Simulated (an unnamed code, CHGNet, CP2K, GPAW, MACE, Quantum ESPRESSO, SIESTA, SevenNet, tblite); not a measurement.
# CP2K runs on hcp Mg, size series (64 atoms)

How do the settings of CP2K change the result for hcp Mg, size series (64 atoms)? A plane-wave run serves as the yardstick.

Calculated with CP2K 2026.2; the method is named at each step.

## 1. Starting point

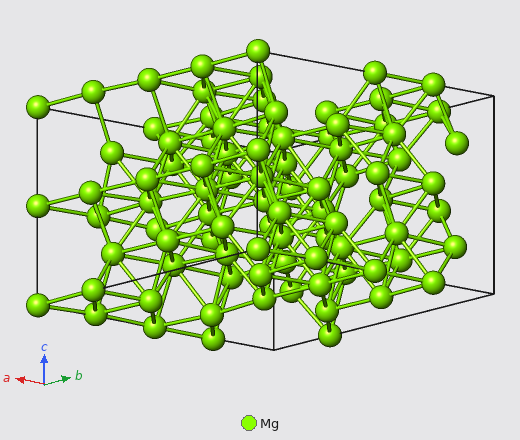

Start, viewed from a free direction; magnesium green. Some periodic images of atoms are drawn too.

The cell holds 64 atoms: 64 Mg. Its edges and angles: a = 12.836 Å, b = 12.836 Å, c = 10.422 Å, α = 90.0°, β = 90.0°, γ = 120.0°. It derives from Mg (hcp), repeated 4×4×2. Hcp Mg (a = 3.209 Å, c = 5.211 Å), 4 x 4 x 2 conventional cells; every coordinate displaced by a Gaussian of 0.03 Å. Then every atom was moved at random, 0.05 Å r.m.s. a Cartesian component.

The yardstick, on the same geometry:

* method: Kohn-Sham DFT, PBE, PAW, plane waves (unnamed code); cutoff 420 eV, Γ point, fermi-dirac smearing of 0.05 eV; PAW set soft_2
* r.m.s. force component: 0.1698 eV/Å
* longest force: 0.5453 eV/Å
* pressure: -0.388 GPa
* SCF cycles: 8
* time: 18 s on 4 threads of Arm Neoverse V1, shared host
* CPU time: 67 s

## 2. GFN1-xTB, diagonalisation

Method: GFN1-xTB tight binding (the program's own implementation), diagonalisation.

The input, input.inp:

```
&GLOBAL
  PROJECT cell
  RUN_TYPE ENERGY_FORCE
  PRINT_LEVEL LOW
&END GLOBAL
&FORCE_EVAL
  METHOD QS
  STRESS_TENSOR ANALYTICAL
  &DFT
    &QS
      METHOD XTB
      &XTB
        GFN_TYPE 1
        DO_EWALD T
        CHECK_ATOMIC_CHARGES F
      &END XTB
    &END QS
    &SCF
      SCF_GUESS ATOMIC
      EPS_SCF 1.0E-06
      MAX_SCF 200
      ADDED_MOS 48
      &DIAGONALIZATION
        ALGORITHM STANDARD
      &END DIAGONALIZATION
      &SMEAR ON
        METHOD FERMI_DIRAC
        ELECTRONIC_TEMPERATURE [K] 580
      &END SMEAR
      &MIXING
        METHOD BROYDEN_MIXING
        ALPHA 0.15
        NBROYDEN 8
      &END MIXING
      &PRINT
        &RESTART OFF
        &END RESTART
      &END PRINT
    &END SCF
    &PRINT
      &MULLIKEN ON
      &END MULLIKEN
    &END PRINT
  &END DFT
  &SUBSYS
    &CELL
      A 12.83600 0.00000 0.00000
      B -6.41800 11.11630 0.00000
      C 0.00000 0.00000 10.42200
    &END CELL
    &COORD
      Mg 6.37205 11.11052 10.41856
      Mg -0.06116 1.82185 2.45261
      Mg 6.36916 11.11019 5.21902
      Mg -0.00180 1.91556 7.81056
      Mg -1.62921 2.84566 0.02908
      Mg -1.58101 4.62194 2.63708
      Mg -1.54199 2.73417 5.17484
      Mg -1.66034 4.64128 7.74125
      Mg -3.26509 5.65709 10.34154
      Mg -3.23936 7.31219 2.60289
      Mg 9.59728 5.49534 5.16368
      Mg -3.13879 7.39234 7.85266
      Mg 8.01191 8.32044 10.34613
      Mg -4.76286 10.19331 2.50951
      Mg -4.80599 8.34756 5.10782
      Mg -4.84238 10.24367 7.96741
      Mg 3.29596 0.00656 10.40293
      Mg 3.22415 1.85375 2.54401
      Mg -3.13577 11.08617 5.22538
      Mg 3.22729 1.78072 7.84579
      Mg 1.61034 2.81320 10.37437
      Mg 1.63646 4.48298 2.67616
      Mg 1.53358 2.79275 5.21579
      Mg 1.63659 4.52878 7.82828
      Mg -0.08883 5.62618 0.00115
      Mg -0.00937 7.43191 2.63708
      Mg 0.04891 5.48789 5.28448
      Mg 0.04088 7.39001 7.81567
      Mg -1.69974 8.30321 0.01073
      Mg -1.60071 10.18664 2.64854
      Mg -1.66541 8.34779 5.13190
      Mg -1.45753 10.19898 7.83067
      Mg 0.02824 11.09029 0.03794
      Mg 6.38097 1.90878 2.58872
      Mg 6.31448 0.00145 5.19068
      Mg 6.45137 1.88377 7.89175
      Mg 4.72057 2.72594 10.38886
      Mg 4.80323 4.52767 2.48763
      Mg 4.83198 2.75417 5.24174
      Mg 4.84636 4.60682 7.71374
      Mg 3.29308 5.58105 0.02460
      Mg 3.28794 7.47616 2.55933
      Mg 3.21189 5.51068 5.22101
      Mg 3.16285 7.37022 7.82244
      Mg 1.57382 8.21806 0.09119
      Mg 1.71919 10.24111 2.54568
      Mg 1.63986 8.21061 5.12950
      Mg 1.59994 10.18798 7.76210
      Mg 3.24167 11.10107 0.11641
      Mg 9.62418 1.80818 2.60685
      Mg 9.55191 0.08115 5.23591
      Mg 9.67449 1.80929 7.91270
      Mg 8.05985 2.76462 0.06847
      Mg 8.03713 4.59370 2.57090
      Mg 8.10285 2.83377 5.26384
      Mg 7.89748 4.57280 7.74855
[... 4 atom lines left out ...]
      Mg 4.80952 8.23273 0.00542
      Mg 4.74720 10.18487 2.57872
      Mg 4.77101 8.26853 5.19182
      Mg 4.92896 10.15930 7.81254
    &END COORD
  &END SUBSYS
  &PRINT
    &FORCES ON
    &END FORCES
    &STRESS_TENSOR ON
    &END STRESS_TENSOR
  &END PRINT
&END FORCE_EVAL
```

Command:

```console
$ OMP_NUM_THREADS=1 cp2k.psmp -i input.inp > output.txt
```

Numbers of over 12 decimals in the logs are rounded to 6 here.

Log:

```text
CP2K| version string:                                       CP2K version 2026.2
 CP2K| Input file name                                                 input.inp
 GLOBAL| Basis set file name                                           BASIS_SET
 GLOBAL| Potential file name                                           POTENTIAL
 GLOBAL| Run type                                                   ENERGY_FORCE
 GLOBAL| Total number of message passing processes                             1
 GLOBAL| Number of threads for this process                                    1
                  #####   #####        #          ####### ######
                 #     # #     #      #              #    #     #
                 #     # #           #    ##   ##    #    #     #
                 #     #  #####     #      ## ##     #    ######
                 #   # #       #   #        ###      #    #     #
                 #    #  #     #  #        ## ##     #    #     #
                  #### #  #####  #        ##   ##    #    ######
                                   GFN1-xTB
                                 Version 1.1
                            J. Hutter and A. Hehn
 EWALD| Summation is done by:                                               SPME
 EWALD| Alpha parameter [       ANGSTROM^-1]                              0.3500
 EWALD| Real Space Cutoff [          ANGSTROM]                            9.6398
 EWALD| G-space max. Miller index                         45        45        25
 EWALD| Spline interpolation order                                             6
 TOTAL NUMBERS AND MAXIMUM NUMBERS
  Total number of            - Atomic kinds:                                   1
                             - Atoms:                                         64
                             - Shell sets:                                   128
                             - Shells:                                       128
                             - Primitive Cartesian functions:                768
                             - Cartesian basis functions:                    256
                             - Spherical basis functions:                    256
  Maximum angular momentum of the orbital basis functions:                     1
 SCF PARAMETERS         Density guess:                                    ATOMIC
                        max_scf:                                             200
                        eps_scf:                                        1.00E-06
                        added MOs                                        48    0
                        Mixing method:                            BROYDEN_MIXING
                                                charge density mixing in g-space
                        Smear method:                                FERMI_DIRAC
                        Electronic temperature [K]:                        580.0
                        Electronic temperature [a.u.]:                  1.84E-03
                        Accuracy threshold:                             1.00E-10
 Extrapolation method: initial_guess
 Number of electrons:                                                        128
 Number of occupied orbitals:                                                 65
 Number of molecular orbitals:                                               112
 Number of orbital functions:                                                256
 Number of independent orbital functions:                                    256
 SCF WAVEFUNCTION OPTIMIZATION
  Step     Update method      Convergence         Total energy    Change
     1 NoMix/Diag. 0.15E+00     0.03925731       -46.9977183488 -4.70E+01
     2 Mixing/Diag.0.15E+00     0.06164984       -46.9975070634  2.11E-04
     3 Broy./Diag. 0.15E+00     0.07786476       -46.9977987802 -2.92E-04
     4 Broy./Diag. 0.15E+00     0.02770899       -46.9927250359  5.07E-03
     5 Broy./Diag. 0.15E+00     0.06765414       -46.9894583008  3.27E-03
     6 Broy./Diag. 0.15E+00     0.00296146       -46.9988504448 -9.39E-03
     7 Broy./Diag. 0.15E+00     0.01165327       -46.9988923100 -4.19E-05
     8 Broy./Diag. 0.15E+00     0.00050176       -46.9992571792 -3.65E-04
[...]
26 Broy./Diag. 0.15E+00     0.00000271       -46.9992744569  1.69E-07
    27 Broy./Diag. 0.15E+00     0.00000551       -46.9992744279  2.89E-08
    28 Broy./Diag. 0.15E+00     0.00000096       -46.9992744357 -7.75E-09
  *** SCF run converged in    28 steps ***
  Core Hamiltonian energy:                                    -46.618492
  Repulsive potential energy:                                   0.043468
  Electronic energy:                                            0.000249243
  DFTB3 3rd order energy:                                       3.6028e-08
  Dispersion energy:                                           -0.423328
  Correction for halogen bonding:                               0.000000
  Electronic entropic energy:                                  -0.00117183
  Fermi energy:                                                -0.202239
  Total energy:                                               -46.999274
  Total energy (extrapolated to T->0):                        -46.998689
 MULLIKEN POPULATION ANALYSIS
  # Atom   Element   Kind        Atomic population                    Net charge
       1     Mg         1                 2.003996                     -0.003996
       2     Mg         1                 1.995312                      0.004688
       3     Mg         1                 2.005073                     -0.005073
       4     Mg         1                 1.991717                      0.008283
       5     Mg         1                 2.002487                     -0.002487
       6     Mg         1                 2.002244                     -0.002244
[...]
62     Mg         1                 1.998160                      0.001840
      63     Mg         1                 2.001782                     -0.001782
      64     Mg         1                 2.002990                     -0.002990
 # Total charge                         128.000000                      0.000000
 ENERGY| Total FORCE_EVAL ( QS ) energy [hartree]            -46.999274
 FORCES| Atomic forces [hartree/bohr]
 FORCES|   Atom     x               y               z               |f|
 FORCES|      1  6.69819020E-04 -5.45565109E-04 -6.81354991E-04   1.10024699E-03
 FORCES|      2  3.07744007E-03 -6.02810898E-04 -3.31052259E-03   4.55999761E-03
 FORCES|      3  3.70980390E-03 -9.14422651E-04 -1.38887874E-03   4.06543945E-03
 FORCES|      4 -1.10301165E-03 -5.92113382E-04 -6.56685328E-03   6.68511742E-03
 FORCES|      5  1.11880784E-03  1.18539336E-03 -5.71839625E-03   5.94617054E-03
 FORCES|      6  2.08504335E-03  7.67001726E-05 -1.00505741E-03   2.31590783E-03
[...]
FORCES|     62  5.69604742E-03 -6.62289603E-04  4.18319826E-03   7.09807941E-03
 FORCES|     63  5.37342068E-04  5.94945701E-03 -1.37481713E-04   5.97525535E-03
 FORCES|     64 -5.76465683E-03 -1.34743551E-03  1.46658348E-03   6.09899319E-03
 FORCES| Sum     4.73579509E-16 -5.64869332E-16 -8.00141203E-17
 FORCES| Total atomic force                                       7.41456117E-16
 STRESS| Analytical stress tensor [bar]
 STRESS|                        x                   y                   z
 STRESS|      x        1.96821812760E+05   1.09238755826E+03   2.07337352035E+02
 STRESS|      y        1.09238755826E+03   1.96446193751E+05  -7.36570532571E+01
 STRESS|      z        2.07337352035E+02  -7.36570532571E+01   2.54315367921E+05
 STRESS| 1/3 Trace                                             2.15861124811E+05
```

Banners, paths, timers and routine set-up lines are dropped from the logs unmarked, and long logs keep their key lines alone; longer cuts are marked.

Compared with the plane-wave run:

| Item | Value |
| --- | --- |
| r.m.s. force component | 0.1747 eV/Å |
| r.m.s. difference of force components | 135.1 meV/Å |
| longest difference of force vectors | 553.9 meV/Å |
| force difference over r.m.s. force | 79.57 % |
| slope of forces against the reference's | 0.7125 |
| correlation of force components | 0.6926 |
| pressure | 21.59 GPa |
| pressure difference | 21.97 GPa |

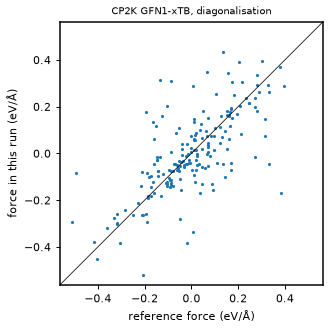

Force components against those of the reference; the line marks equality.

Local excerpt of 13 atoms (numbers count through the whole input) about Mg8, picked at random; x, y, z are measured from there.

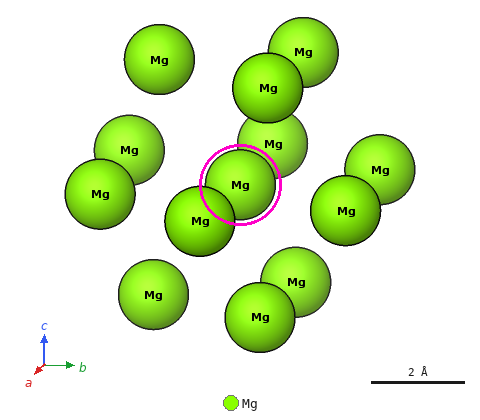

The atoms of the table, within 3.3 Å (arrows a, b, c point along x, y, z); some may hide others; the central atom is ringed.

| atom | x | y | z | distance (Å) | bonds | Mulliken charge (e) | Fx | Fy | Fz (eV/Å) |
| --- | --- | --- | --- | --- | --- | --- | --- | --- | --- |
| Mg8 | 0.00 | 0.00 | 0.00 | 0.00 | 12 | 0.00 | -0.063 | 0.006 | 0.044 |
| Mg27 | 1.71 | 0.85 | -2.46 | 3.11 | 12 | 0.00 | -0.017 | 0.019 | 0.158 |
| Mg12 | -1.48 | 2.75 | 0.11 | 3.13 | 12 | 0.00 | -0.099 | 0.163 | -0.379 |
| Mg11 | -1.58 | 0.85 | -2.58 | 3.14 | 12 | 0.00 | 0.114 | 0.062 | -0.043 |
| Mg4 | 1.66 | -2.73 | 0.07 | 3.19 | 12 | 0.01 | -0.057 | -0.030 | -0.338 |
| Mg7 | 0.12 | -1.91 | -2.57 | 3.20 | 12 | 0.00 | -0.123 | -0.131 | -0.095 |
| Mg52 | -1.50 | -2.83 | 0.17 | 3.21 | 12 | 0.00 | -0.055 | -0.002 | 0.308 |
| Mg9 | -1.60 | 1.02 | 2.60 | 3.22 | 12 | 0.00 | 0.073 | -0.277 | -0.042 |
| Mg28 | 1.70 | 2.75 | 0.07 | 3.23 | 12 | 0.00 | -0.112 | 0.016 | -0.038 |
| Mg5 | 0.03 | -1.80 | 2.71 | 3.25 | 12 | 0.00 | 0.058 | 0.061 | -0.294 |
| Mg25 | 1.57 | 0.98 | 2.68 | 3.26 | 12 | 0.00 | 0.095 | -0.083 | 0.288 |
| Mg56 | -3.28 | -0.07 | 0.01 | 3.28 | 12 | 0.00 | 0.263 | 0.181 | -0.073 |
| Mg24 | 3.30 | -0.11 | 0.09 | 3.30 | 12 | 0.00 | -0.051 | 0.292 | 0.348 |

Forces lie 80 % from the reference's.

## 3. PBE, DZVP-UZH, 420/50 Ry, diagonalisation

Method: Kohn-Sham DFT, PBE, GTH-PBE pseudopotentials, Gaussian and plane waves, DZVP-MOLOPT (UZH set), diagonalisation.

The input, input.inp:

```
&GLOBAL
  PROJECT cell
  RUN_TYPE ENERGY_FORCE
  PRINT_LEVEL LOW
&END GLOBAL
&FORCE_EVAL
  METHOD QS
  STRESS_TENSOR ANALYTICAL
  &DFT
    BASIS_SET_FILE_NAME BASIS_MOLOPT_UZH
    POTENTIAL_FILE_NAME POTENTIAL_UZH
    &MGRID
      CUTOFF 420
      REL_CUTOFF 50
    &END MGRID
    &QS
      EPS_DEFAULT 1.0E-12
    &END QS
    &SCF
      SCF_GUESS ATOMIC
      EPS_SCF 5.0E-06
      MAX_SCF 200
      ADDED_MOS 48
      &DIAGONALIZATION
        ALGORITHM STANDARD
      &END DIAGONALIZATION
      &SMEAR ON
        METHOD FERMI_DIRAC
        ELECTRONIC_TEMPERATURE [K] 580
      &END SMEAR
      &MIXING
        METHOD BROYDEN_MIXING
        ALPHA 0.15
        NBROYDEN 12
      &END MIXING
      &PRINT
        &RESTART OFF
        &END RESTART
      &END PRINT
    &END SCF
    &XC
      &XC_FUNCTIONAL PBE
      &END XC_FUNCTIONAL
    &END XC
    &PRINT
      &MULLIKEN ON
      &END MULLIKEN
      &HIRSHFELD ON
        SHAPE_FUNCTION DENSITY
      &END HIRSHFELD
      &MO ON
        EIGENVALUES T
        OCCUPATION_NUMBERS T
        MO_INDEX_RANGE 309 332
        &EACH
          QS_SCF 0
        &END EACH
        ADD_LAST NUMERIC
      &END MO
    &END PRINT
  &END DFT
  &SUBSYS
    &CELL
      A 12.83600 0.00000 0.00000
      B -6.41800 11.11630 0.00000
      C 0.00000 0.00000 10.42200
    &END CELL
    &COORD
      SCALED
      Mg 0.99616 0.99948 0.99967
      Mg 0.07718 0.16389 0.23533
      Mg 0.99592 0.99945 0.50077
      Mg 0.08602 0.17232 0.74943
      Mg 0.00107 0.25599 0.00279
      Mg 0.08472 0.41578 0.25303
      Mg 0.00285 0.24596 0.49653
      Mg 0.07941 0.41752 0.74278
      Mg 0.00008 0.50890 0.99228
      Mg 0.07653 0.65779 0.24975
      Mg 0.99486 0.49435 0.49546
      Mg 0.08797 0.66500 0.75347
      Mg 0.99842 0.74849 0.99272
      Mg 0.08743 0.91697 0.24079
      Mg 0.00105 0.75093 0.49010
      Mg 0.08350 0.92150 0.76448
      Mg 0.25707 0.00059 0.99817
      Mg 0.33456 0.16676 0.24410
      Mg 0.25435 0.99729 0.50138
      Mg 0.33152 0.16019 0.75281
[... 40 atom lines left out ...]
      Mg 0.74499 0.74060 0.00052
      Mg 0.82794 0.91621 0.24743
      Mg 0.74360 0.74382 0.49816
      Mg 0.84095 0.91391 0.74962
    &END COORD
    &KIND Mg
      BASIS_SET DZVP-MOLOPT-PBE-GTH-q10
      POTENTIAL GTH-PBE-q10
    &END KIND
  &END SUBSYS
  &PRINT
    &FORCES ON
    &END FORCES
    &STRESS_TENSOR ON
    &END STRESS_TENSOR
  &END PRINT
&END FORCE_EVAL
```

Command:

```console
$ OMP_NUM_THREADS=2 cp2k.psmp -i input.inp > output.txt
```

Log:

```text
CP2K| version string:                                       CP2K version 2026.2
 CP2K| Input file name                                                 input.inp
 GLOBAL| Basis set file name                                    BASIS_MOLOPT_UZH
 GLOBAL| Potential file name                                       POTENTIAL_UZH
[... lines left out ...]
 Number of electrons:                                                        640
[... lines left out ...]
  Step     Update method    Convergence         Total energy    Change
[... lines left out ...]
  *** SCF run converged in    13 steps ***
[... lines left out ...]
  Fermi energy:                                                 0.176187
  Total energy:                                             -4052.977000
  Total energy (extrapolated to T->0):                      -4052.968978
[... lines left out ...]
 MO| E(Fermi):            0.176187 a.u.          4.794303 eV
[... lines left out ...]
 ENERGY| Total FORCE_EVAL ( QS ) energy [hartree]          -4052.977012
[... lines left out ...]
 FORCES|      1  1.10292333E-02 -3.27108709E-03 -1.19590050E-02   1.65940290E-02
 FORCES|      2 -8.56226564E-03  2.52853906E-02 -3.97149223E-02   4.78533011E-02
 FORCES|      3  1.45586835E-02 -3.50168457E-03 -5.29751240E-02   5.50507114E-02
[...]
FORCES|     63 -1.41139185E-02  1.11700242E-03  4.18864181E-02   4.42145045E-02
 FORCES|     64 -5.73625405E-04 -2.51340968E-02  2.41175807E-02   3.48383347E-02
 FORCES| Sum    -1.83041685E-02  2.23637336E-02  2.60329647E-01
 FORCES| Total atomic force                                       2.61928815E-01
 STRESS| Analytical stress tensor [bar]
 STRESS|                        x                   y                   z
 STRESS|      x        1.97599108984E+04  -9.47895343745E+03   8.94701999781E+02
 STRESS|      y       -9.47895343745E+03   7.45496768138E+03   2.68736336758E+02
 STRESS|      z        8.94701999781E+02   2.68736336758E+02   1.54565604410E+04
 STRESS| 1/3 Trace                                             1.42238130069E+04
```

Against the reference:

| Quantity | Value |
| --- | --- |
| r.m.s. force component | 1.197 eV/Å |
| r.m.s. difference of force components | 1226 meV/Å |
| longest difference of force vectors | 5879 meV/Å |
| force difference over r.m.s. force | 722.1 % |
| slope of forces against the reference's | -0.7144 |
| correlation of force components | -0.1015 |
| pressure | 1.422 GPa |
| pressure difference | 1.81 GPa |

This is a coarse setting, run to see what it loses.

Against the first run (80 %), the force difference from the reference is 722 % (13 SCF steps against 28).

The forces add up to 13 eV/Å instead of zero, usually a sign of too coarse a grid.

(Continued in part 2 of 2.)

[Also dropped from logs without a mark: logging warnings of Python, and SIESTA's first energy breakdown and zero terms.]

[Logs are printed without paths, hosts, clocks, repeated set-up lines and the standing remarks that a program may print on its own settings, such as how far it seeks lower states.]

[Hosts, paths, dates, database ids (printed as entryN), source tags and the programs' standing remarks are cut or masked in the printed files.]

[This study's Quantum ESPRESSO runs used version 7.5.]
